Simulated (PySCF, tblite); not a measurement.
# C4H10O: protonation, NMR shifts, part 2 of 3

tblite 0.8.0 and PySCF 2.14.0. Atoms count from 0. The steps go on from the part before.

## Step 9: Relaxing the molecule at PBE0-D3(BJ)/def2-SVP

This step treats C4H11O+, `CCCC[OH2+]`.

What the job is given:

```
{"job": {"xc": "PBE0", "basis": "def2-SVP", "d3": "d3bj", "grid": 1, "kind": "geom"}, "charge": 1, "multiplicity": 1}
C     -1.602156     0.121614     0.830849
C     -0.902051    -0.740384    -0.211848
C      0.625332    -0.582426    -0.203153
C      1.025542     0.823085    -0.598450
O      2.499958     0.975745    -0.709366
H     -2.653427    -0.146423     0.873738
H     -1.176961    -0.039549     1.818419
H     -1.543335     1.178974     0.586930
H     -1.126556    -1.788144    -0.014083
H     -1.286721    -0.503571    -1.204196
H      0.994473    -0.813439     0.798529
H      1.049762    -1.301583    -0.908329
H      0.626733     1.098273    -1.575811
H      0.711932     1.561421     0.139438
H      2.915253     0.773993     0.157663
H      2.842009     0.358343    -1.392910
```

The log of the run:

```text
step   0  E = -233.53672634  max force = 0.018920
step   1  E = -233.53924808  max force = 0.003701
step   2  E = -233.53944022  max force = 0.001435
step   3  E = -233.53951093  max force = 0.000840
step   4  E = -233.53955704  max force = 0.001340
step   5  E = -233.53960441  max force = 0.001609
step   6  E = -233.53963361  max force = 0.001364
step   7  E = -233.53965582  max force = 0.000677
step   8  E = -233.53966889  max force = 0.000510
step   9  E = -233.53967608  max force = 0.000351
optimisation converged
```

Wall time 48 s (1 thread of Arm Neoverse V2, shared host).

Along the way:

```
step  energy from step 0 (eV)  largest force component (eV/Å)
   0                   0.0000                          0.9729
   1                  -0.0686                          0.1903
   2                  -0.0738                          0.0738
   3                  -0.0758                          0.0432
   4                  -0.0770                          0.0689
   5                  -0.0783                          0.0827
   6                  -0.0791                          0.0701
   7                  -0.0797                          0.0348
   8                  -0.0801                          0.0262
   9                  -0.0803                          0.0180
```

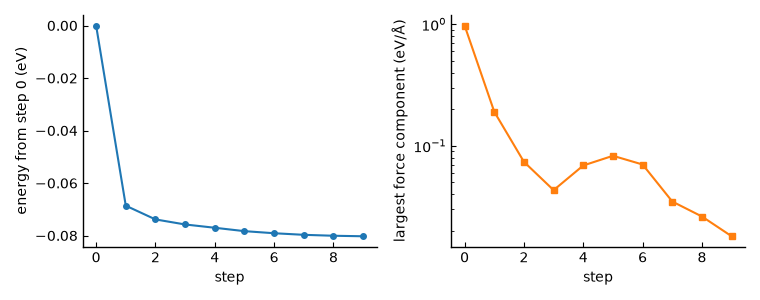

Energy and force, step by step.

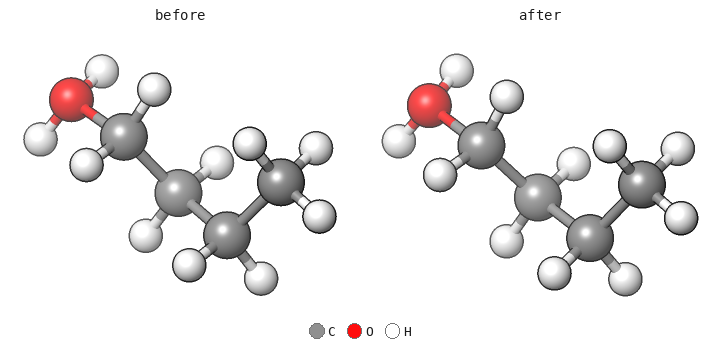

Before and after, at one scale.

Close pairs (by a distance rule), those that changed most:

```
  bond  before (Å)  after (Å)  change (Å)
 C3–O4       1.486      1.521      +0.035
 C0–H7       1.087      1.102      +0.015
 C0–H6       1.087      1.102      +0.014
 C2–C3       1.514      1.500      -0.014
 C0–H5       1.086      1.099      +0.013
 C1–H9       1.090      1.103      +0.013
C2–H10       1.092      1.105      +0.012
 C1–H8       1.090      1.100      +0.011
```

The end geometry stands in the next job.

```
                         at the end point                 value
  point group (found at 0.08 Å tolerance)                    C1
rotational constants (GHz, main isotopes)  11.824, 2.230, 2.064
```

## Step 10: Harmonic vibrations (C4H11O+, CCCC[OH2+], multiplicity 1): PBE0-D3(BJ)/def2-SVP

What the job is given:

```
{"job": {"xc": "PBE0", "basis": "def2-SVP", "d3": "d3bj", "grid": 2, "kind": "hessian"}, "charge": 1, "multiplicity": 1}
C     -1.611050     0.135035     0.867125
C     -0.911102    -0.760867    -0.143402
C      0.612670    -0.585547    -0.208186
C      0.984633     0.789720    -0.676397
O      2.494605     0.960893    -0.748177
H     -2.680006    -0.114204     0.920283
H     -1.195933     0.005258     1.879178
H     -1.552372     1.204469     0.608529
H     -1.096212    -1.816646     0.105643
H     -1.336867    -0.614852    -1.150596
H      1.042700    -0.770371     0.792380
H      1.032645    -1.336923    -0.899077
H      0.668871     1.024889    -1.701353
H      0.686498     1.606760    -0.008043
H      2.937376     0.897009     0.120695
H      2.928074     0.337535    -1.363679
```

The log of the run:

```text
coarse grid: 12256 points
cycle   1  E = -233.4571632715  dE =  5.606e-01  |g| = 4.107e-01  |ddm| = 3.622e+00
cycle   2  E = -233.4640171796  dE = -6.854e-03  |g| = 3.948e-01  |ddm| = 9.294e-01
cycle   3  E = -233.5001397025  dE = -3.612e-02  |g| = 5.577e-02  |ddm| = 3.866e-01
cycle   4  E = -233.5007867484  dE = -6.470e-04  |g| = 1.457e-02  |ddm| = 5.228e-02
cycle   5  E = -233.5008241927  dE = -3.744e-05  |g| = 6.099e-03  |ddm| = 1.539e-02
cycle   6  E = -233.5008316559  dE = -7.463e-06  |g| = 9.665e-04  |ddm| = 5.083e-03
final grid: 115136 points
cycle   7  E = -233.5396141193  dE = -3.276e-05  |g| = 9.614e-03  |ddm| = 2.885e-02
cycle   8  E = -233.5396005802  dE =  1.354e-05  |g| = 1.256e-02  |ddm| = 1.846e-02
cycle   9  E = -233.5396364002  dE = -3.582e-05  |g| = 9.097e-04  |ddm| = 1.016e-02
cycle  10  E = -233.5396365668  dE = -1.666e-07  |g| = 1.699e-04  |ddm| = 7.943e-04
cycle  11  E = -233.5396365724  dE = -5.629e-09  |g| = 3.224e-05  |ddm| = 1.639e-04
cycle  12  E = -233.5396365726  dE = -2.323e-10  |g| = 1.127e-05  |ddm| = 4.528e-05
cycle  13  E = -233.5396365727  dE = -3.035e-11  |g| = 2.296e-06  |ddm| = 1.169e-05
converged SCF energy = -233.5396365727

mode    cm-1
  1      88.0
  2     120.5
  3     206.4
  4     214.2
  5     283.1
  6     331.5
  7     468.3
  8     712.2
  9     752.8
 10     796.5
 11     804.6
 12     900.0
 13     906.5
 14     989.2
 15    1010.9
 16    1102.4
 17    1141.0
 18    1179.9
 19    1273.6
 20    1298.4
 21    1323.4
 22    1335.6
 23    1369.1
 24    1387.5
 25    1415.0
 26    1462.4
 27    1468.7
 28    1476.5
 29    1479.4
 30    1480.4
 31    1655.9
 32    3048.1
 33    3058.5
 34    3075.4
 35    3111.5
 36    3131.5
 37    3139.7
 38    3151.6
 39    3171.6
 40    3222.5
 41    3681.1
 42    3763.3
ZPE 394.698  H(298)-E 415.944  G(298)-E 315.269 kJ/mol  S 337.67 J/(mol K)
```

It took 5.7 min on 1 thread of Arm Neoverse V2, shared host; peak memory 1.8 GiB.

Zero-point energy 394.70 kJ/mol (xTB gave 381.67).

## Step 11: Single point (C₄H₁₁O+, CCCC[OH2+], multiplicity 1): wB97X-D3(BJ)/def2-TZVP

Geometry: PBE0-D3(BJ)/def2-SVP.

Settings changed since step 10:

```diff
@@ -1,2 +1,2 @@
-{"job": {"xc": "PBE0", "basis": "def2-SVP", "d3": "d3bj", "grid": 2, "kind": "hessian"}, "charge": 1, "multiplicity": 1}
+{"job": {"kind": "sp", "xc": "wB97X", "basis": "def2-TZVP", "d3": "d3bj", "grid": 2}, "charge": 1, "multiplicity": 1}
 C     -1.611050     0.135035     0.867125
```

The log of the run:

```text
coarse grid: 12256 points
cycle   1  E = -234.1432481601  dE =  8.289e-01  |g| = 4.098e-01  |ddm| = 2.507e+00
cycle   2  E = -234.1802549534  dE = -3.701e-02  |g| = 2.254e-01  |ddm| = 6.246e-01
cycle   3  E = -234.1896881536  dE = -9.433e-03  |g| = 6.028e-02  |ddm| = 1.472e-01
cycle   4  E = -234.1903753424  dE = -6.872e-04  |g| = 2.063e-02  |ddm| = 5.734e-02
cycle   5  E = -234.1904446054  dE = -6.926e-05  |g| = 4.960e-03  |ddm| = 1.646e-02
cycle   6  E = -234.1904501156  dE = -5.510e-06  |g| = 1.047e-03  |ddm| = 6.065e-03
final grid: 115136 points
cycle   7  E = -234.1783401595  dE = -6.125e-05  |g| = 4.402e-03  |ddm| = 3.283e-02
cycle   8  E = -234.1783415407  dE = -1.381e-06  |g| = 3.796e-03  |ddm| = 5.452e-03
cycle   9  E = -234.1783440782  dE = -2.538e-06  |g| = 4.633e-04  |ddm| = 1.892e-03
cycle  10  E = -234.1783441182  dE = -3.995e-08  |g| = 1.998e-04  |ddm| = 5.913e-04
cycle  11  E = -234.1783441273  dE = -9.164e-09  |g| = 2.914e-05  |ddm| = 1.963e-04
converged SCF energy = -234.1783441273
```

Run time: 12 s. Hardware: 1 thread of Arm Neoverse V2, shared host; peak memory 0.77 GiB.

## Step 12: Single point (C₄H₁₀O): wB97X-D3(BJ)/def2-TZVP in methanol

Geometry: PBE0-D3(BJ)/def2-SVP.

What the job is given:

```
{"job": {"kind": "sp", "xc": "wB97X", "basis": "def2-TZVP", "d3": "d3bj", "grid": 2, "solvent": "methanol"}, "charge": 0, "multiplicity": 1}
C     -1.641155     0.129463     0.845480
C     -0.924000    -0.753895    -0.166879
C      0.594485    -0.609113    -0.175006
C      1.103461     0.756546    -0.610260
O      2.501141     0.804855    -0.725828
H     -2.723032    -0.072079     0.855582
H     -1.262145    -0.047157     1.865474
H     -1.512088     1.200832     0.627761
H     -1.173914    -1.808751     0.034228
H     -1.312146    -0.545717    -1.179886
H      0.988038    -0.832547     0.835479
H      1.039994    -1.358576    -0.849996
H      0.701928     0.995747    -1.609178
H      0.727627     1.544465     0.073056
H      2.874343     0.605632     0.138982
```

The log of the run:

```text
final grid: 109760 points
cycle   1  E = -233.8719778049  dE = -7.373e-04  |g| = 1.942e-02  |ddm| = 1.738e-01
cycle   2  E = -233.8720344799  dE = -5.667e-05  |g| = 1.757e-02  |ddm| = 4.708e-02
cycle   3  E = -233.8720847454  dE = -5.027e-05  |g| = 2.715e-03  |ddm| = 1.156e-02
cycle   4  E = -233.8720885347  dE = -3.789e-06  |g| = 7.133e-04  |ddm| = 1.090e-02
cycle   5  E = -233.8720888487  dE = -3.140e-07  |g| = 1.955e-04  |ddm| = 3.179e-03
cycle   6  E = -233.8720888618  dE = -1.312e-08  |g| = 5.852e-05  |ddm| = 3.681e-04
cycle   7  E = -233.8720888637  dE = -1.857e-09  |g| = 7.836e-06  |ddm| = 2.383e-04
converged SCF energy = -233.8720888637
```

Run time: 12 s. Hardware: 1 thread of Arm Neoverse V2, shared host; peak memory 0.83 GiB.

## Step 13: Single point (C4H11O+, CCCC[OH2+], multiplicity 1): wB97X-D3(BJ)/def2-TZVP in methanol

Geometry: PBE0-D3(BJ)/def2-SVP.

What the job is given:

```
{"job": {"kind": "sp", "xc": "wB97X", "basis": "def2-TZVP", "d3": "d3bj", "grid": 2, "solvent": "methanol"}, "charge": 1, "multiplicity": 1}
C     -1.611050     0.135035     0.867125
C     -0.911102    -0.760867    -0.143402
C      0.612670    -0.585547    -0.208186
C      0.984633     0.789720    -0.676397
O      2.494605     0.960893    -0.748177
H     -2.680006    -0.114204     0.920283
H     -1.195933     0.005258     1.879178
H     -1.552372     1.204469     0.608529
H     -1.096212    -1.816646     0.105643
H     -1.336867    -0.614852    -1.150596
H      1.042700    -0.770371     0.792380
H      1.032645    -1.336923    -0.899077
H      0.668871     1.024889    -1.701353
H      0.686498     1.606760    -0.008043
H      2.937376     0.897009     0.120695
H      2.928074     0.337535    -1.363679
```

The log of the run:

```text
final grid: 115136 points
cycle   1  E = -234.2865459863  dE = -3.152e-03  |g| = 2.329e-02  |ddm| = 2.873e-01
cycle   2  E = -234.2868320395  dE = -2.861e-04  |g| = 9.996e-03  |ddm| = 7.918e-02
cycle   3  E = -234.2868705686  dE = -3.853e-05  |g| = 4.700e-03  |ddm| = 2.253e-02
cycle   4  E = -234.2868803948  dE = -9.826e-06  |g| = 1.039e-03  |ddm| = 1.370e-02
cycle   5  E = -234.2868807366  dE = -3.418e-07  |g| = 3.882e-04  |ddm| = 2.404e-03
cycle   6  E = -234.2868807678  dE = -3.125e-08  |g| = 9.498e-05  |ddm| = 4.989e-04
cycle   7  E = -234.2868807713  dE = -3.433e-09  |g| = 2.200e-05  |ddm| = 3.520e-04
converged SCF energy = -234.2868807713
```

Wall time 13 s (1 thread of Arm Neoverse V2, shared host); peak memory 0.87 GiB.

## Step 14: Protonation: wB97X-D3(BJ)/def2-TZVP

This step combines the energies above: geometries from PBE0-D3(BJ)/def2-SVP, zero-point and thermal terms from PBE0-D3(BJ)/def2-SVP.

What the job is given:

```
{"job": {"kind": "pa", "geom": {"xc": "PBE0", "basis": "def2-SVP", "d3": "d3bj", "grid": 1}, "hess": 1, "level": {"xc": "wB97X", "basis": "def2-TZVP", "d3": "d3bj", "solvents": ["methanol"]}}, "charge": 0, "multiplicity": 1}
C     -1.641155     0.129463     0.845480
C     -0.924000    -0.753895    -0.166879
C      0.594485    -0.609113    -0.175006
C      1.103461     0.756546    -0.610260
O      2.501141     0.804855    -0.725828
H     -2.723032    -0.072079     0.855582
H     -1.262145    -0.047157     1.865474
H     -1.512088     1.200832     0.627761
H     -1.173914    -1.808751     0.034228
H     -1.312146    -0.545717    -1.179886
H      0.988038    -0.832547     0.835479
H      1.039994    -1.358576    -0.849996
H      0.701928     0.995747    -1.609178
H      0.727627     1.544465     0.073056
H      2.874343     0.605632     0.138982
```

Output (the driver's rows laid out field by field):

```text
protonation site by site, wB97X-D3(BJ)/def2-TZVP // PBE0-D3(BJ)/def2-SVP

row 1
  formula                 C4H11O
  charge                  1
  multiplicity            1
  smiles                  CCCC[OH2+]
  kept                    yes
  pieces                  1
  point_group             C1
  atom                    4
  element                 O
  electronic              823.98
  enthalpy                796.24
  free_energy             765.92
  solution                methanol 1030.97
  share_gas               1.0
  share_solution          methanol 1.0
```

Run time: 12 min. Hardware: 1 thread of Arm Neoverse V2, shared host; peak memory 0.87 GiB.

Energy given off on adding a proton (kJ/mol, gas phase, 298 K for the thermal columns):

```
site     product  electronic  enthalpy  free energy
  O4  CCCC[OH2+]       824.0     796.2        765.9
```

Free energies in a continuum (kJ/mol, same sign; the bare proton is left unsolvated, so these are no solution acidities or basicities): methanol: O4 1031.0.

## Step 15: NMR shifts: GIAO PBE0/pcSseg-1

Settings changed since step 14:

```diff
@@ -1,2 +1,2 @@
-{"job": {"kind": "pa", "geom": {"xc": "PBE0", "basis": "def2-SVP", "d3": "d3bj", "grid": 1}, "hess": 1, "level": {"xc": "wB97X", "basis": "def2-TZVP", "d3": "d3bj", "solvents": ["methanol"]}}, "charge": 0, "multiplicity": 1}
+{"job": {"kind": "nmr", "xc": "PBE0", "basis": "pcSseg-1", "pop": false}, "charge": 0, "multiplicity": 1}
 C     -1.641155     0.129463     0.845480
```

Method: GIAO PBE0/pcSseg-1 NMR shielding, non-relativistic, gas phase.

The log of the run:

```text
coarse grid: 11632 points
cycle   1  E = -233.2359920684  dE =  3.243e-01  |g| = 6.365e-01  |ddm| = 3.110e+00
cycle   2  E = -233.1870513609  dE =  4.894e-02  |g| = 8.364e-01  |ddm| = 1.146e+00
cycle   3  E = -233.3167329161  dE = -1.297e-01  |g| = 6.488e-02  |ddm| = 6.951e-01
cycle   4  E = -233.3173822056  dE = -6.493e-04  |g| = 3.088e-02  |ddm| = 6.478e-02
cycle   5  E = -233.3176042402  dE = -2.220e-04  |g| = 4.147e-03  |ddm| = 2.767e-02
cycle   6  E = -233.3176078617  dE = -3.622e-06  |g| = 9.317e-04  |ddm| = 3.934e-03
final grid: 109760 points
cycle   7  E = -233.3581238927  dE = -3.038e-05  |g| = 9.788e-03  |ddm| = 2.219e-02
cycle   8  E = -233.3581076512  dE =  1.624e-05  |g| = 1.328e-02  |ddm| = 1.658e-02
cycle   9  E = -233.3581451514  dE = -3.750e-05  |g| = 9.489e-04  |ddm| = 9.792e-03
cycle  10  E = -233.3581453230  dE = -1.716e-07  |g| = 1.753e-04  |ddm| = 8.136e-04
cycle  11  E = -233.3581453291  dE = -6.066e-09  |g| = 3.393e-05  |ddm| = 1.545e-04
cycle  12  E = -233.3581453293  dE = -2.478e-10  |g| = 1.042e-05  |ddm| = 4.039e-05
converged SCF energy = -233.3581453293

GIAO shielding tensors (ppm)
atom      isotropic    diamagn.    paramagn.     s11        s22        s33       span
  0 C      169.381     247.403     -78.022    155.446    168.711    183.986     28.540
  1 C      162.710     246.793     -84.083    156.983    161.061    170.086     13.103
  2 C      146.123     248.820    -102.696    129.992    144.181    164.198     34.206
  3 C      119.788     246.166    -126.378     89.781    108.613    160.969     71.188
  4 O      297.284     386.060     -88.776    253.970    291.369    346.513     92.543
  5 H       30.188      28.329       1.859     25.790     27.455     37.319     11.529
  6 H       30.606      30.019       0.588     26.843     28.598     36.378      9.535
  7 H       30.331      30.478      -0.146     25.551     29.782     35.661     10.110
  8 H       29.818      30.165      -0.347     24.545     28.649     36.259     11.713
  9 H       30.036      30.846      -0.809     25.687     28.941     35.481      9.794
 10 H       30.253      32.339      -2.085     27.065     29.918     33.778      6.713
 11 H       29.540      30.950      -1.410     25.556     28.744     34.320      8.764
 12 H       28.017      29.933      -1.916     23.461     29.327     31.263      7.802
 13 H       27.423      31.241      -3.818     21.601     28.970     31.698     10.098
 14 H       31.917      31.609       0.308     23.059     29.768     42.923     19.864
```

Wall time 9.9 s (1 thread of Arm Neoverse V2, shared host); peak memory 0.69 GiB.

The references, computed at this level on geometries of the same kind, shield at (ppm): 1H TMS 31.27, 13C TMS 184.4, 17O H2O 334.6. Their shielding less the atom's gives the shift. The references are single molecules in the gas phase, so shifts against H2O, NH3, PH3, H3PO4 or CFCl3 are not on the usual liquid scales and can be off by tens of ppm. Atoms listed in one row are averaged.

```
     atoms                         environment  σ (ppm)  δ (ppm)  δ scaled to CDCl3
        C3                 sp3 CH2 bonded to O    119.8     64.6               62.2
        C2                             sp3 CH2    146.1     38.3               36.7
        C1                             sp3 CH2    162.7     21.7               20.6
        C0                       methyl carbon    169.4     15.0               14.1
  H12, H13  hydrogen on an sp3 CH2 bonded to O    27.72     3.55               3.58
  H10, H11              hydrogen on an sp3 CH2    29.90     1.37               1.52
    H8, H9              hydrogen on an sp3 CH2    29.93     1.34               1.49
H5, H6, H7         hydrogen on a methyl carbon    30.38     0.89               1.06
       H14       hydrogen on an alcohol oxygen    31.92    -0.65                  –
        O4                      alcohol oxygen    297.3     37.3                  –
```

The scaled column applies a straight-line fit of computed shieldings to shifts measured in CDCl3 (root-mean-square error 0.21 ppm for H, 2.0 ppm for C).

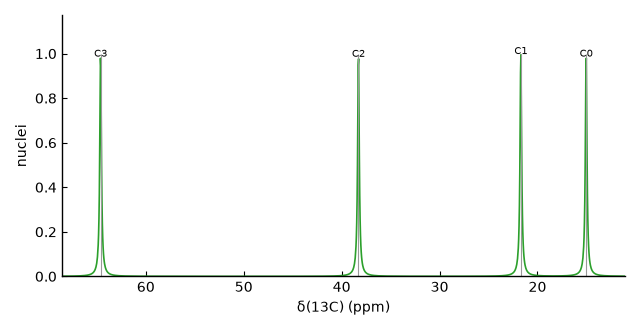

13C lines at the computed shifts, without couplings. Lines are broadened to a width of 0.20 ppm (Lorentzian).

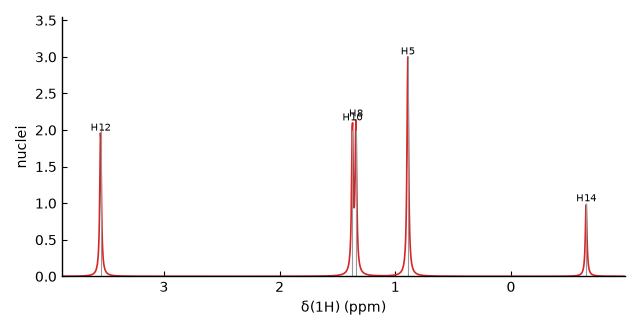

1H lines at the computed shifts, without couplings. Lines are broadened to a width of 0.02 ppm (Lorentzian).

## Step 16: NMR shifts (C4H11O+, CCCC[OH2+], multiplicity 1): GIAO PBE0/pcSseg-1

What the job is given:

```
{"job": {"kind": "nmr", "xc": "PBE0", "basis": "pcSseg-1", "pop": false}, "charge": 1, "multiplicity": 1}
C     -1.611050     0.135035     0.867125
C     -0.911102    -0.760867    -0.143402
C      0.612670    -0.585547    -0.208186
C      0.984633     0.789720    -0.676397
O      2.494605     0.960893    -0.748177
H     -2.680006    -0.114204     0.920283
H     -1.195933     0.005258     1.879178
H     -1.552372     1.204469     0.608529
H     -1.096212    -1.816646     0.105643
H     -1.336867    -0.614852    -1.150596
H      1.042700    -0.770371     0.792380
H      1.032645    -1.336923    -0.899077
H      0.668871     1.024889    -1.701353
H      0.686498     1.606760    -0.008043
H      2.937376     0.897009     0.120695
H      2.928074     0.337535    -1.363679
```

Level: GIAO PBE0/pcSseg-1 NMR shielding, non-relativistic, gas phase.

The log of the run:

```text
coarse grid: 12256 points
cycle   1  E = -233.5810415192  dE =  5.985e-01  |g| = 4.307e-01  |ddm| = 3.160e+00
cycle   2  E = -233.5862111968  dE = -5.170e-03  |g| = 4.220e-01  |ddm| = 7.842e-01
cycle   3  E = -233.6259319868  dE = -3.972e-02  |g| = 5.780e-02  |ddm| = 3.369e-01
cycle   4  E = -233.6266075527  dE = -6.756e-04  |g| = 1.476e-02  |ddm| = 4.143e-02
cycle   5  E = -233.6266428975  dE = -3.534e-05  |g| = 6.500e-03  |ddm| = 1.196e-02
cycle   6  E = -233.6266508145  dE = -7.917e-06  |g| = 1.129e-03  |ddm| = 4.386e-03
final grid: 115136 points
cycle   7  E = -233.6662028471  dE = -3.396e-05  |g| = 1.039e-02  |ddm| = 2.371e-02
cycle   8  E = -233.6661860923  dE =  1.675e-05  |g| = 1.390e-02  |ddm| = 1.598e-02
cycle   9  E = -233.6662272738  dE = -4.118e-05  |g| = 1.015e-03  |ddm| = 8.832e-03
cycle  10  E = -233.6662274692  dE = -1.954e-07  |g| = 1.841e-04  |ddm| = 6.730e-04
cycle  11  E = -233.6662274756  dE = -6.357e-09  |g| = 3.673e-05  |ddm| = 1.517e-04
cycle  12  E = -233.6662274758  dE = -2.811e-10  |g| = 1.258e-05  |ddm| = 3.865e-05
converged SCF energy = -233.6662274758

GIAO shielding tensors (ppm)
atom      isotropic    diamagn.    paramagn.     s11        s22        s33       span
  0 C      170.888     248.292     -77.404    157.813    169.975    184.875     27.062
  1 C      164.840     247.694     -82.854    154.133    167.385    173.003     18.870
  2 C      150.709     252.708    -101.999    130.008    150.378    171.742     41.735
  3 C       87.000     253.949    -166.949     22.969     72.508    165.522    142.553
  4 O      270.606     386.184    -115.578    237.346    284.958    289.515     52.169
  5 H       29.418      27.543       1.875     24.752     26.373     37.129     12.377
  6 H       30.191      29.765       0.426     26.242     28.002     36.329     10.087
  7 H       30.420      30.480      -0.060     25.680     29.555     36.023     10.343
  8 H       29.065      29.711      -0.646     23.592     27.664     35.939     12.347
  9 H       29.590      30.757      -1.167     24.730     28.490     35.551     10.820
 10 H       29.304      32.689      -3.385     25.717     28.658     33.536      7.819
 11 H       29.051      31.818      -2.766     24.577     28.256     34.320      9.743
 12 H       25.967      30.190      -4.223     21.620     27.436     28.843      7.223
 13 H       25.787      30.993      -5.206     20.495     27.216     29.650      9.155
 14 H       26.145      27.064      -0.919     18.313     21.667     38.457     20.144
 15 H       26.139      26.296      -0.157     18.449     21.570     38.398     19.950
```

It took 11 s on 1 thread of Arm Neoverse V2, shared host; peak memory 0.76 GiB.

The references, computed at this level on geometries of the same kind, shield at (ppm): 1H TMS 31.27, 13C TMS 184.4, 17O H2O 334.6. Their shielding less the atom's gives the shift. The references are single molecules in the gas phase, so shifts against H2O, NH3, PH3, H3PO4 or CFCl3 are not on the usual liquid scales and can be off by tens of ppm. Atoms listed in one row are averaged.

```
     atoms                         environment  σ (ppm)  δ (ppm)
        C3                 sp3 CH2 bonded to O     87.0     97.4
        C2                             sp3 CH2    150.7     33.7
        C1                             sp3 CH2    164.8     19.6
        C0                       methyl carbon    170.9     13.5
  H12, H13  hydrogen on an sp3 CH2 bonded to O    25.88     5.39
  H14, H15   hydrogen on an oxygen bonded to C    26.14     5.12
  H10, H11              hydrogen on an sp3 CH2    29.18     2.09
    H8, H9              hydrogen on an sp3 CH2    29.33     1.94
H5, H6, H7         hydrogen on a methyl carbon    30.01     1.26
        O4             oxygen bonded to C, 2 H    270.6     64.0
```

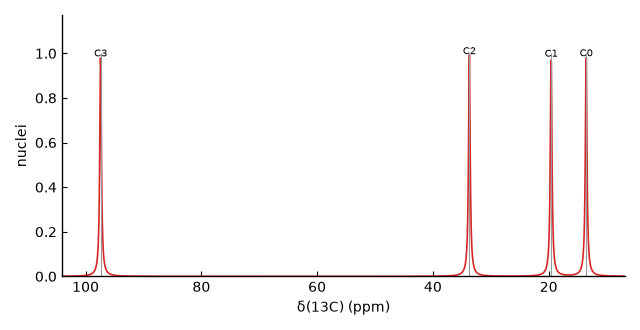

13C lines at the computed shifts, without couplings. Lines are broadened to a width of 0.34 ppm (Lorentzian).

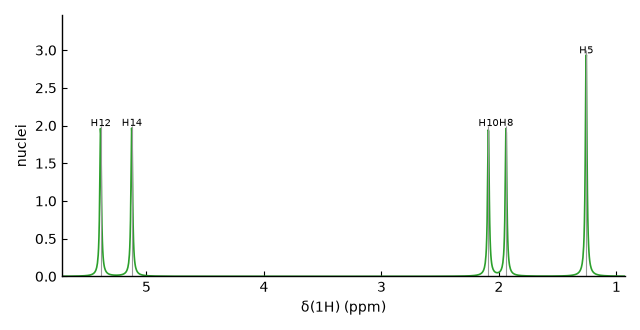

1H lines at the computed shifts, without couplings. Lines are broadened to a width of 0.02 ppm (Lorentzian).

(Continued in part 3 of 3.)
